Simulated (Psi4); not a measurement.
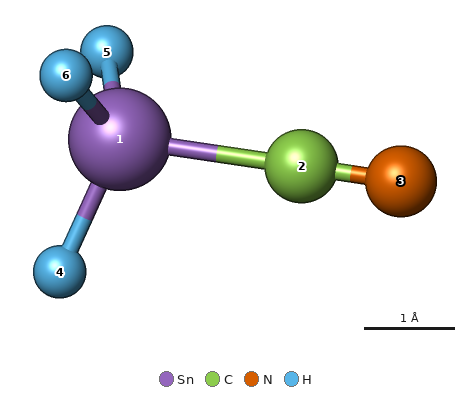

Fig. 1: The input geometry (ball-and-stick view, seen at a tilt; atoms are numbered from 1 in the order of the input). Sticks mark near contacts. Bond lengths as drawn: C–N 1.14 Å, C–Sn 2.09 Å and H–Sn 1.65 Å.

# Molecular dynamics of CH3NSn (part 1 of 2)

System: CH3NSn (Sn(CN)H3), SMILES [H][Sn]([H])([H])[C]#N.
Method: CAM-B3LYP/def2-SVP, RKS, core potentials def2 (Psi4 1.11).

The geometry comes from this level: GFN2-xTB (4 decimals).

### Log
```
gradient() will perform analytic gradient computation.

   => Loading Basis Set <=

    Name: DEF2-SVP
    Role: ORBITAL
    Keyword: BASIS

    !!!  WARNING: ECP capability is in beta. Please check occupations closely.  !!!

         ---------------------------------------------------------
                                   SCF
                              RKS Reference
                        1 Threads,   1525 MiB Core
         ---------------------------------------------------------

  ==> Geometry <==

    Molecular point group: c1
    Full point group: C1

    Geometry (in Angstrom), charge = 0, multiplicity = 1:

       Center              X                  Y                   Z               Mass
    ------------   -----------------  -----------------  -----------------  -----------------
         SN          -0.011937194273     0.009789191652    -0.482636215156   119.902201630000
         C            0.014520452641    -0.088099373844     1.719350244364    12.000000000000
         N            0.100990928525    -0.011693828262     2.853863865219    14.003074004430
         H            1.622111062661     0.074298847573    -1.142332512280     1.007825032230
         H           -0.949823181197     1.478686476958    -0.739303657035     1.007825032230
         H           -0.828200860419    -1.506155372968    -0.823124046844     1.007825032230

  Running in c1 symmetry.

  Rotational constants: A =      1.90387  B =      0.09139  C =      0.09126 [cm^-1]
  Rotational constants: A =  57076.61190  B =   2739.77799  C =   2735.89649 [MHz]
  Nuclear repulsion =  101.710787686823181

  Charge       = 0
  Multiplicity = 1
  Electrons    = 38
  Nalpha       = 19
  Nbeta        = 19

  ==> Algorithm <==

  SCF Algorithm Type is DF.
  DIIS enabled.
  MOM disabled.
  Fractional occupation disabled.
  Guess Type is SAD.
  Energy threshold   = 1.00e-08
  Density threshold  = 1.00e-08
  Integral threshold = 1.00e-12

  ==> Primary Basis <==

  Basis Set: DEF2-SVP
    Blend: DEF2-SVP
    Number of shells: 31
    Number of basis functions: 69
    Number of Cartesian functions: 73
    Spherical Harmonics?: true
    Max angular momentum: 2

  Core potential: DEF2-SVP
    Number of shells: 4
    Number of ECP primitives: 18
    Number of ECP core electrons: 28
    Max angular momentum: 3

  ==> DFT Potential <==

   => LibXC <=

    Version 7.1.2

   => Composite Functional: CAM-B3LYP <=

    CAM-B3LYP Hyb-GGA Exchange-Correlation Functional

    Deriv               =              1
    GGA                 =           TRUE
    Meta                =          FALSE

    Exchange Hybrid     =           TRUE
    MP2 Hybrid          =          FALSE

   => Exchange Functionals <=

    0.3500         Becke 88 [omega = 0.3300]
    0.4600   Short-range recipe for B88 functional - erf [omega = 0.3300]

   => Exact (HF) Exchange <=

    0.4600            HF,LR [omega = 0.3300]
    0.1900               HF

   => Correlation Functionals <=

    0.1900   Vosko, Wilk & Nusair (VWN5)
    0.8100   Lee, Yang & Parr

   => LibXC Density Thresholds  <==

    XC_HYB_GGA_XC_CAM_B3LYP:  1.00E-14

   => Molecular Quadrature <=

    Radial Scheme          =       TREUTLER
    Pruning Scheme         =           NONE
    Nuclear Scheme         =       TREUTLER

    Blocking Scheme        =         OCTREE
    BS radius alpha        =              1
    Pruning alpha          =              1
    Radial Points          =             75
    Spherical Points       =            302
    Total Points           =         130397
    Total Blocks           =           1035
    Max Points             =            256
    Max Functions          =             69
    Weights Tolerance      =       1.00E-15

   => Loading Basis Set <=

    Name: (DEF2-SVP AUX)
    Role: JKFIT
    Keyword: DF_BASIS_SCF

  ==> Integral Setup <==

  DFHelper Memory: AOs need 0.047 GiB; user supplied 0.904 GiB.
  SCF_SUBTYPE=INCORE selected. In-core MEM_DF algorithm will be used.
  Using in-core AOs.

  ==> MemDFJK: Density-Fitted J/K Matrices <==

    J tasked:                   Yes
    K tasked:                   Yes
    wK tasked:                  Yes
    Omega:                3.300E-01
    Memory [MiB]:               925
    Algorithm:                 Core
    Schwarz Cutoff:           1E-12
    Mask sparsity (%):       0.8822
    Fitting Condition:        1E-10

   => Auxiliary Basis Set <=

  Basis Set: (DEF2-SVP AUX)
    Blend: DEF2-UNIVERSAL-JKFIT
    Number of shells: 114
    Number of basis functions: 424
    Number of Cartesian functions: 551
    Spherical Harmonics?: true
    Max angular momentum: 5

  Cached 100.0% of DFT collocation blocks in 0.213 [GiB].

  Minimum eigenvalue in the overlap matrix is 3.8743757294E-03.
  Reciprocal condition number of the overlap matrix is 9.6658093955E-04.
    Using symmetric orthogonalization.

  ==> Pre-Iterations <==

  SCF Guess: Superposition of Atomic Densities via on-the-fly atomic UHF (no occupation information).

   -------------------------
    Irrep   Nso     Nmo
   -------------------------
     A         69      69
   -------------------------
    Total      69      69
   -------------------------

  ==> Iterations <==

                           Total Energy        Delta E     RMS |[F,P]|

   @DF-RKS iter SAD:  -306.69010046599681   -3.06690e+02   0.00000e+00
   @DF-RKS iter   1:  -308.66237677381878   -1.97228e+00   6.05736e-03 DIIS/ADIIS
   @DF-RKS iter   2:  -308.68430552871780   -2.19288e-02   5.80315e-03 DIIS/ADIIS
   @DF-RKS iter   3:  -308.75378511283748   -6.94796e-02   1.97413e-03 DIIS/ADIIS
   @DF-RKS iter   4:  -308.76189382807314   -8.10872e-03   3.07094e-04 DIIS/ADIIS
   @DF-RKS iter   5:  -308.76209229119456   -1.98463e-04   6.24658e-05 DIIS
   @DF-RKS iter   6:  -308.76210094527147   -8.65408e-06   1.21426e-05 DIIS
   @DF-RKS iter   7:  -308.76210132622953   -3.80958e-07   1.12996e-06 DIIS
   @DF-RKS iter   8:  -308.76210133282740   -6.59787e-09   1.70895e-07 DIIS
   @DF-RKS iter   9:  -308.76210133299651   -1.69109e-10   3.59443e-08 DIIS
   @DF-RKS iter  10:  -308.76210133300447   -7.95808e-12   9.77368e-09 DIIS
  Energy and wave function converged.

  ==> Post-Iterations <==

   Electrons on quadrature grid:
      Ntotal   =   38.0000004321 ; deviation = 4.321e-07

    Orbital Energies [Eh]
    ---------------------

    Doubly Occupied:

       1A    -14.389162     2A    -10.272748     3A     -5.219923
       4A     -3.564664     5A     -3.560762     6A     -3.560396
       7A     -1.143886     8A     -1.140354     9A     -1.140237
      10A     -1.137362    11A     -1.136700    12A     -0.965486
      13A     -0.639790    14A     -0.485636    15A     -0.427508
      16A     -0.425499    17A     -0.407032    18A     -0.394420
      19A     -0.392692

    Virtual:

      20A      0.010092    21A      0.017729    22A      0.040304
      23A      0.049346    24A      0.123821    25A      0.135667
      26A      0.175298    27A      0.229653    28A      0.229779
      29A      0.240571    30A      0.395561    31A      0.400094
      32A      0.453107    33A      0.471286    34A      0.474109
      35A      0.517355    36A      0.629276    37A      0.632315
      38A      0.703883    39A      0.740673    40A      0.745826
      41A      0.748978    42A      0.835323    43A      0.936330
      44A      0.941827    45A      1.039746    46A      1.229901
      47A      1.417205    48A      1.529096    49A      1.538088
      50A      1.558105    51A      1.638121    52A      1.642404
      53A      1.709208    54A      1.711562    55A      1.755402
      56A      1.786322    57A      1.799765    58A      1.962839
      59A      1.979794    60A      2.362262    61A      2.362469
      62A      2.589125    63A      2.969015    64A      2.970294
      65A      3.400159    66A     14.852803    67A     14.894190
      68A     15.464242    69A     51.816673

    Final Occupation by Irrep:
              A
    DOCC [    19 ]
    NA   [    19 ]
    NB   [    19 ]

  @DF-RKS Final Energy:  -308.76210133300447

   => Energetics <=

    Nuclear Repulsion Energy =            101.7107876868231813
    One-Electron Energy =                -704.9406979811684550
    Two-Electron Energy =                 317.1035600054040628
    DFT Exchange-Correlation Energy =     -22.6357510440632730
    Empirical Dispersion Energy =           0.0000000000000000
    VV10 Nonlocal Energy =                  0.0000000000000000
    Total Energy =                       -308.7621013330044661

Computation Completed

Properties will be evaluated at   0.000000,   0.000000,   0.000000 [a0]

Properties computed using the SCF density matrix

 Multipole Moments:

 ------------------------------------------------------------------------------------
     Multipole            Electronic (a.u.)      Nuclear  (a.u.)        Total (a.u.)
 ------------------------------------------------------------------------------------

 L = 1.  Multiply by 2.5417464519 to convert [e a0] to [Debye]
 Dipole X            :         -0.7118597            0.7096450           -0.0022147
 Dipole Y            :          0.7002937           -0.6581177            0.0421760
 Dipole Z            :        -33.8932942           32.0693923           -1.8239019
 Magnitude           :                                                    1.8243908

 ------------------------------------------------------------------------------------

	total time  =          4 seconds =       0.07 minutes

         ------------------------------------------------------------
                                   SCF GRAD
         ------------------------------------------------------------

  ==> Geometry <==

    Molecular point group: c1
    Full point group: C1

    Geometry (in Angstrom), charge = 0, multiplicity = 1:

       Center              X                  Y                   Z               Mass
    ------------   -----------------  -----------------  -----------------  -----------------
         SN          -0.011937194273     0.009789191652    -0.482636215156   119.902201630000
         C            0.014520452641    -0.088099373844     1.719350244364    12.000000000000
         N            0.100990928525    -0.011693828262     2.853863865219    14.003074004430
         H            1.622111062661     0.074298847573    -1.142332512280     1.007825032230
         H           -0.949823181197     1.478686476958    -0.739303657035     1.007825032230
         H           -0.828200860419    -1.506155372968    -0.823124046844     1.007825032230

  Nuclear repulsion =  101.710787686823181

  ==> Basis Set <==

  Basis Set: DEF2-SVP
    Blend: DEF2-SVP
    Number of shells: 31
    Number of basis functions: 69
    Number of Cartesian functions: 73
    Spherical Harmonics?: true
    Max angular momentum: 2

  Core potential: DEF2-SVP
    Number of shells: 4
    Number of ECP primitives: 18
    Number of ECP core electrons: 28
    Max angular momentum: 3

  ==> DFJKGrad: Density-Fitted SCF Gradients <==

    Gradient:                    1
    J tasked:                  Yes
    K tasked:                  Yes
    wK tasked:                 Yes
    Omega:               3.300E-01
    Integrals threads:           1
    Memory [MiB]:             1144
    Schwarz Cutoff:          1E-12
    Fitting Condition:       1E-10

   => Auxiliary Basis Set <=

  Basis Set: (DEF2-SVP AUX)
    Blend: DEF2-UNIVERSAL-JKFIT
    Number of shells: 114
    Number of basis functions: 424
    Number of Cartesian functions: 551
    Spherical Harmonics?: true
    Max angular momentum: 5

  ==> DFT Potential <==

   => LibXC <=

    Version 7.1.2

   => Composite Functional: CAM-B3LYP <=

    CAM-B3LYP Hyb-GGA Exchange-Correlation Functional

    Deriv               =              1
    GGA                 =           TRUE
    Meta                =          FALSE

    Exchange Hybrid     =           TRUE
    MP2 Hybrid          =          FALSE

   => Exchange Functionals <=

    0.3500         Becke 88 [omega = 0.3300]
    0.4600   Short-range recipe for B88 functional - erf [omega = 0.3300]

   => Exact (HF) Exchange <=

    0.4600            HF,LR [omega = 0.3300]
    0.1900               HF

   => Correlation Functionals <=

    0.1900   Vosko, Wilk & Nusair (VWN5)
    0.8100   Lee, Yang & Parr

   => LibXC Density Thresholds  <==

    XC_HYB_GGA_XC_CAM_B3LYP:  1.00E-14

   => Molecular Quadrature <=

    Radial Scheme          =       TREUTLER
    Pruning Scheme         =           NONE
    Nuclear Scheme         =       TREUTLER

    Blocking Scheme        =         OCTREE
    BS radius alpha        =              1
    Pruning alpha          =              1
    Radial Points          =             75
    Spherical Points       =            302
    Total Points           =         130397
    Total Blocks           =           1035
    Max Points             =            256
    Max Functions          =             69
    Weights Tolerance      =       1.00E-15

  -Total Gradient:
     Atom            X                  Y                   Z
    ------   -----------------  -----------------  -----------------
       1        0.005183771193     0.002651501247    -0.012367325927
       2       -0.004364336449    -0.002757815999     0.059824602588
       3       -0.001145738517    -0.000519520373    -0.041794855470
       4        0.015135104168     0.000143369789    -0.008357316926
       5       -0.008679104504     0.014275131967     0.000900826803
       6       -0.006129094027    -0.013787516373     0.001798604817

	total time  =          2 seconds =       0.03 minutes
```

### Trajectory as extended XYZ (Å, eV, eV/Å), 26 frames, from step=0 to step=25
```
6
Properties=species:S:1:pos:R:3:forces:R:3 step=0 energy=-8401.96826
Sn   -0.0105   -0.0061   -0.6429   -0.0079   0.0033  -0.0558
C     0.0210    0.0158    1.4423   -0.0186  -0.0088  -1.1666
N     0.0431    0.0241    2.5844    0.0297   0.0155   1.7515
H     1.5627   -0.0050   -1.1511    0.7209  -0.0007  -0.1879
H    -0.8129    1.3543   -1.1327   -0.3646   0.6188  -0.1754
H    -0.8034   -1.3831   -1.1000   -0.3597  -0.6277  -0.1655
6
Properties=species:S:1:pos:R:3:forces:R:3 step=1 energy=-8401.94669
Sn   -0.0101   -0.0053   -0.6433    0.0939  -0.0821   0.0166
C     0.0171    0.0096    1.4414    0.0638   0.0260   0.1174
N     0.0462    0.0233    2.5928   -0.0070  -0.0022   0.4492
H     1.5456   -0.0051   -1.1940    0.7780   0.0027  -0.1574
H    -0.8270    1.3239   -1.1425   -0.4885   0.8882  -0.2253
H    -0.8142   -1.3612   -1.1045   -0.4404  -0.8325  -0.1998
6
Properties=species:S:1:pos:R:3:forces:R:3 step=2 energy=-8401.92923
Sn   -0.0097   -0.0045   -0.6437    0.1739  -0.1537  -0.0463
C     0.0133    0.0033    1.4405    0.1560   0.0712   1.3536
N     0.0493    0.0225    2.6016   -0.0563  -0.0306  -0.8087
H     1.5359   -0.0052   -1.2384    0.6910   0.0063  -0.0805
H    -0.8459    1.3021   -1.1544   -0.5243   1.0024  -0.2255
H    -0.8292   -1.3473   -1.1110   -0.4404  -0.8954  -0.1916
6
Properties=species:S:1:pos:R:3:forces:R:3 step=3 energy=-8401.92344
Sn   -0.0093   -0.0038   -0.6441    0.1721  -0.1998  -0.2436
C     0.0096   -0.0028    1.4408    0.2473   0.1210   2.3051
N     0.0524    0.0217    2.6098   -0.1087  -0.0642  -1.8019
H     1.5328   -0.0052   -1.2836    0.4903   0.0104   0.0412
H    -0.8697    1.2898   -1.1685   -0.4504   0.9404  -0.1635
H    -0.8485   -1.3420   -1.1192   -0.3507  -0.8077  -0.1362
6
Properties=species:S:1:pos:R:3:forces:R:3 step=4 energy=-8401.92526
Sn   -0.0089   -0.0030   -0.6446    0.0638  -0.2197  -0.5313
C     0.0061   -0.0089    1.4429    0.3270   0.1684   2.8288
N     0.0554    0.0208    2.6167   -0.1539  -0.0959  -2.3992
H     1.5345   -0.0052   -1.3284    0.2299   0.0149   0.1927
H    -0.8979    1.2866   -1.1841   -0.2790   0.7340  -0.0467
H    -0.8710   -1.3444   -1.1288   -0.1878  -0.6017  -0.0431
```

The Psi4 run behind this (6 atoms in its input) took 2.7 min of wall time on one thread of Intel Xeon Platinum 8375C (Ice Lake). The host was shared with other jobs, which can slow a run.
